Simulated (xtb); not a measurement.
**Molecular dynamics, with input and output: C$_{2}$H$_{6}$AlFO (charge +1) (part 1 of 2)**

- system: C$_{2}$H$_{6}$AlFO, charge +1, multiplicity 2
- method: GFN1-xTB (xtb 6.7.1)

The geometry was optimised with GFN2-xTB.

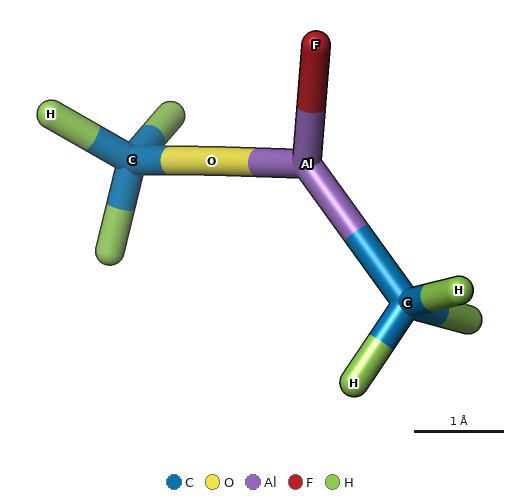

Fig. 1: The structure as given in the input (stick view, seen at a tilt). Sticks mark near contacts. Bond lengths as drawn: Al–C 1.98 Å, Al–F 1.66 Å, Al–O 1.65 Å, C–H 1.09 Å and C–O 1.40 Å.

## The input (mol.xyz)
```
11

C     -1.93699900     1.10324500    -0.33376000
O     -0.59104800     0.73903300    -0.24009900
Al     0.98641600     0.28642200    -0.11271800
C      1.51400500    -1.52809600     0.48599900
F      2.14188400     1.40678300    -0.51057200
H     -2.27890200     1.00090800    -1.36613100
H     -2.54256700     0.45720200     0.30676400
H     -2.06768800     2.14071300    -0.01832400
H      1.17049800    -2.28881200    -0.21374200
H      2.59579600    -1.60792000     0.57018700
H      1.07400600    -1.76637900     1.45279500
```

## File .CHRG
```
1
```

## File .UHF
```
1
```

## File detailed.inp
```
$md
   temp=200
   time=0.1
   step=0.5
   dump=4.0
   hmass=1
   shake=0
$end
```

Run on 1 thread of Intel Xeon @ 2.50GHz (Skylake/Cascade Lake), 128 GiB of memory available, shared host.

Command:
```bash
xtb mol.xyz -I detailed.inp --md --gfn 1 -P 1 | tee out.txt
```

## The program's output
```
* xtb version 6.7.1
   ID    Z sym.   atoms
    1    6 C      1, 4
    2    8 O      2
    3   13 Al     3
    4    9 F      5
    5    1 H      6-11

           -------------------------------------------------
          |                Calculation Setup                |
           -------------------------------------------------

          program call               : xtb mol.xyz -I detailed.inp --md --gfn 1 -P 1
          coordinate file            : mol.xyz
          omp threads                :                     1

           -------------------------------------------------
          |                 G F N 1 - x T B                 |
           -------------------------------------------------

      * Hamiltonian:
        H0-scaling (s, p, d)           1.850000    2.250000    2.000000
        zeta-weighting                 0.000000
      * Dispersion:
        s8                             2.400000
        a1                             0.630000
        a2                             5.000000
        s9                             0.000000
      * Repulsion:
        kExp                           1.500000
        rExp                           1.000000
      * Coulomb:
        alpha                          2.000000
        third order                    atomic
        anisotropic                    false
      * Halogen bond correction:
        rad-scale                      1.300000
        damping                        0.440000

          ...................................................
          :                      SETUP                      :
          :.................................................:
          :  # basis functions                  38          :
          :  # atomic orbitals                  37          :
          :  # shells                           23          :
          :  # electrons                        29          :
          :  # halogen bonds                     0          :
          :  max. iterations                   250          :
          :  Hamiltonian                  GFN1-xTB          :
          :  restarted?                      false          :
          :  GBSA solvation                  false          :
          :  PC potential                    false          :
          :  electronic temp.          300.0000000     K    :
          :  accuracy                    1.0000000          :
          :  -> integral cutoff          0.2500000E+02      :
          :  -> integral neglect         0.1000000E-07      :
          :  -> SCF convergence          0.1000000E-05 Eh   :
          :  -> wf. convergence          0.2000000E-04 e    :
          :  Broyden damping             0.4000000          :
          :  net charge                          1          :
          :  unpaired electrons                  1          :
          ...................................................

 iter      E             dE          RMSdq      gap      omega  full diag
   1    -18.2319050 -0.182319E+02  0.682E+00    5.23       0.0  T
   2    -18.2208037  0.111013E-01  0.429E+00    4.28       1.0  T
   3    -18.1632964  0.575073E-01  0.291E+00    5.03       1.0  T
   4    -18.2546608 -0.913644E-01  0.105E+00    5.13       1.0  T
   5    -18.2526817  0.197917E-02  0.108E+00    4.68       1.0  T
   6    -18.2836298 -0.309481E-01  0.253E-01    4.99       1.0  T
   7    -18.2852665 -0.163668E-02  0.913E-02    5.00       1.0  T
   8    -18.2853606 -0.941449E-04  0.735E-02    5.00       1.0  T
   9    -18.2855335 -0.172835E-03  0.155E-02    4.99       1.9  T
  10    -18.2855295  0.394694E-05  0.175E-02    4.99       1.7  T
  11    -18.2855387 -0.922207E-05  0.317E-03    4.99       9.5  T
  12    -18.2855391 -0.338273E-06  0.605E-04    4.99      49.8  T
  13    -18.2855391 -0.616287E-08  0.524E-05    4.99     575.0  T
  14    -18.2855391  0.152429E-09  0.803E-05    4.99     375.6  T

   *** convergence criteria satisfied after 14 iterations ***

         #    Occupation            Energy/Eh            Energy/eV
      -------------------------------------------------------------
         1        2.0000           -1.0118847             -27.5348
       ...           ...                  ...                  ...
         9        2.0000           -0.7324623             -19.9313
        10        2.0000           -0.7218236             -19.6418
        11        2.0000           -0.7106768             -19.3385
        12        2.0000           -0.7086763             -19.2841
        13        2.0000           -0.6795376             -18.4912
        14        1.9951           -0.6710249             -18.2595
        15        1.0049           -0.6609314             -17.9849 (HOMO)
        16                         -0.4776116             -12.9965 (LUMO)
        17                         -0.3297877              -8.9740
        18                         -0.3247113              -8.8358
        19                         -0.3183740              -8.6634
        20                         -0.2959851              -8.0542
       ...                                ...                  ...
        37                          0.8321038              22.6427
      -------------------------------------------------------------
                  HL-Gap            0.1833198 Eh            4.9884 eV
             Fermi-level           -0.6176248 Eh          -16.8064 eV

 SCC (total)                   0 d,  0 h,  0 min,  0.026 sec
 SCC setup                      ...        0 min,  0.000 sec (  0.658%)
 Dispersion                     ...        0 min,  0.000 sec (  0.297%)
 classical contributions        ...        0 min,  0.000 sec (  0.127%)
 integral evaluation            ...        0 min,  0.006 sec ( 21.681%)
 iterations                     ...        0 min,  0.009 sec ( 33.689%)
 molecular gradient             ...        0 min,  0.011 sec ( 42.253%)
 printout                       ...        0 min,  0.000 sec (  1.210%)

         :::::::::::::::::::::::::::::::::::::::::::::::::::::
         ::                     SUMMARY                     ::
         :::::::::::::::::::::::::::::::::::::::::::::::::::::
         :: total energy             -18.150357340612 Eh    ::
         :: gradient norm              0.044625486738 Eh/a0 ::
         :: HOMO-LUMO gap              4.988385008826 eV    ::
         ::.................................................::
         :: SCC energy               -18.285539084384 Eh    ::
         :: -> electrostatic           0.146957542731 Eh    ::
         :: repulsion energy           0.137784457055 Eh    ::
         :: dispersion energy         -0.002602713284 Eh    ::
         :: halogen bond corr.         0.000000000000 Eh    ::
         :: add. restraining           0.000000000000 Eh    ::
         :: total charge               1.000000000000 e     ::
         :::::::::::::::::::::::::::::::::::::::::::::::::::::

           -------------------------------------------------
          |                Property Printout                |
           -------------------------------------------------

    * Orbital Energies and Occupations

         #    Occupation            Energy/Eh            Energy/eV
      -------------------------------------------------------------
         1        2.0000           -1.0118847             -27.5348
       ...           ...                  ...                  ...
         3        2.0000           -0.8661335             -23.5687
         4        2.0000           -0.8396846             -22.8490
         5        2.0000           -0.7892787             -21.4774
         6        2.0000           -0.7885178             -21.4567
         7        2.0000           -0.7855165             -21.3750
         8        2.0000           -0.7348411             -19.9960
         9        2.0000           -0.7324623             -19.9313
        10        2.0000           -0.7218236             -19.6418
        11        2.0000           -0.7106768             -19.3385
        12        2.0000           -0.7086763             -19.2841
        13        2.0000           -0.6795376             -18.4912
        14        1.9951           -0.6710249             -18.2595
        15        1.0049           -0.6609314             -17.9849 (HOMO)
        16                         -0.4776116             -12.9965 (LUMO)
        17                         -0.3297877              -8.9740
        18                         -0.3247113              -8.8358
        19                         -0.3183740              -8.6634
        20                         -0.2959851              -8.0542
        21                         -0.2776674              -7.5557
        22                         -0.2710979              -7.3770
        23                         -0.2514369              -6.8419
        24                         -0.1808660              -4.9216
        25                         -0.1706238              -4.6429
        26                         -0.1248587              -3.3976
       ...                                ...                  ...
        37                          0.8321038              22.6427
      -------------------------------------------------------------
                  HL-Gap            0.1833198 Eh            4.9884 eV
             Fermi-level           -0.6176248 Eh          -16.8064 eV

  Mulliken/CM5 charges         n(s)   n(p)   n(d)
     1C     0.21523  0.09781   0.993  2.792  0.000
     2O    -0.40434 -0.47632   1.643  4.761  0.000
     3Al    0.76027  0.70762   0.884  0.952  0.403
     4C    -0.03345 -0.14827   1.067  2.967  0.000
     5F    -0.22639 -0.21140   1.782  5.444  0.000
     6H     0.08389  0.14333   0.916  0.000  0.000
     7H     0.12328  0.18266   0.877  0.000  0.000
     8H     0.12892  0.18831   0.871  0.000  0.000
     9H     0.11535  0.16980   0.885  0.000  0.000
    10H     0.12328  0.17790   0.877  0.000  0.000
    11H     0.11396  0.16853   0.886  0.000  0.000

Wiberg/Mayer (AO) data.
largest (>0.10) Wiberg bond orders for each atom

 ---------------------------------------------------------------------------
     #   Z sym  total        # sym  WBO       # sym  WBO       # sym  WBO
 ---------------------------------------------------------------------------
     1   6 C    3.869 --     2 O    0.987     6 H    0.968     8 H    0.880
                             7 H    0.870
     2   8 O    2.324 --     3 Al   1.097     1 C    0.987     4 C    0.106
     3  13 Al   3.290 --     5 F    1.110     2 O    1.097     4 C    0.834
     4   6 C    3.898 --    11 H    0.927     9 H    0.926    10 H    0.926
                             3 Al   0.834     2 O    0.106
     5   9 F    1.303 --     3 Al   1.110
     6   1 H    0.995 --     1 C    0.968
     7   1 H    0.981 --     1 C    0.870
     8   1 H    0.980 --     1 C    0.880
     9   1 H    0.984 --     4 C    0.926
    10   1 H    0.978 --     4 C    0.926
    11   1 H    0.985 --     4 C    0.927
 ---------------------------------------------------------------------------

Topologies differ in total number of bonds
Writing topology from bond orders to xtbtopo.mol

 dipole moment from electron density (au)
     X       Y       Z
  -0.3623  -0.6763   0.3377  total (Debye):    2.131

           -------------------------------------------------
          | TOTAL ENERGY              -18.150357340612 Eh   |
          | GRADIENT NORM               0.044625486738 Eh/α |
          | HOMO-LUMO GAP               4.988385008826 eV   |
           -------------------------------------------------
           -------------------------------------------------
          |               Molecular Dynamics                |
           -------------------------------------------------
 trajectories on xtb.trj or xtb.trj.<n>

 MD time /ps        :    0.10
 dt /fs             :    0.50
 SCC accuracy       :    2.00
 temperature /K     :  200.00
 max steps          :   200
 block length (av.) :  5000
 dumpstep(trj) /fs  :    4.00     8
 dumpstep(coords)/fs: 1000.00  2000
 H atoms mass (amu) :     1
 # deg. of freedom  :    33
 SHAKE off
 Berendsen THERMOSTAT on
         time (ps)    <Epot>      Ekin   <T>   T     Etot
      0    0.00      0.00000   0.0276    0.    0.   -18.12281
 average properties
 Epot               :  -18.050595252398978
 Epot (accurate SCC):  -18.140794102720363
 Ekin               :   1.6007904723106495E-002
 Etot               :  -18.034587347675870
 T                  :   306.35765306356166
 normal exit of md()

------------------------------------------------------------------------
------------------------------------------------------------------------
 total:
 *  cpu-time:     0 d,  0 h,  0 min,  4.449 sec
 * ratio c/w:     1.000 speedup
 SCF:
 *  cpu-time:     0 d,  0 h,  0 min,  0.026 sec
 * ratio c/w:     1.000 speedup
 MD:
 *  cpu-time:     0 d,  0 h,  0 min,  4.409 sec
 * ratio c/w:     1.000 speedup
```

## Standard error
```
normal termination of xtb
```

## Trajectory as extended XYZ (Å, eV, eV/Å), 25 frames, from step=0 to step=24
```
11
Properties=species:S:1:pos:R:3 step=0 time_fs=0.0 energy=-493.89638
C    -1.9370    1.1033   -0.3338
O    -0.5910    0.7390   -0.2401
Al    0.9864    0.2864   -0.1127
C     1.5140   -1.5281    0.4860
F     2.1419    1.4068   -0.5106
H    -2.2789    1.0009   -1.3661
H    -2.5426    0.4572    0.3068
H    -2.0677    2.1407   -0.0183
H     1.1705   -2.2888   -0.2137
H     2.5958   -1.6079    0.5702
H     1.0740   -1.7664    1.4528
11
Properties=species:S:1:pos:R:3 step=1 time_fs=4.0 energy=-493.59968
C    -1.9169    1.0877   -0.3495
O    -0.5997    0.7569   -0.2277
Al    0.9891    0.2779   -0.1241
C     1.5068   -1.5413    0.5017
F     2.1354    1.4172   -0.5081
H    -2.1854    1.0885   -1.4374
H    -2.6048    0.4160    0.3723
H    -2.1460    2.1763    0.0824
H     1.0811   -2.3569   -0.1252
H     2.5797   -1.4803    0.4649
H     1.1465   -1.8415    1.4577
11
Properties=species:S:1:pos:R:3 step=2 time_fs=8.0 energy=-493.60377
C    -1.9117    1.0779   -0.3599
O    -0.6092    0.7809   -0.2122
Al    0.9988    0.2681   -0.1352
C     1.4960   -1.5609    0.5097
F     2.1259    1.4240   -0.5056
H    -2.1532    1.1455   -1.4058
H    -2.5468    0.5065    0.2638
H    -2.1521    2.0112    0.1248
H     1.0468   -2.3392   -0.0878
H     2.6202   -1.3748    0.3584
H     1.1964   -1.8421    1.5922
```
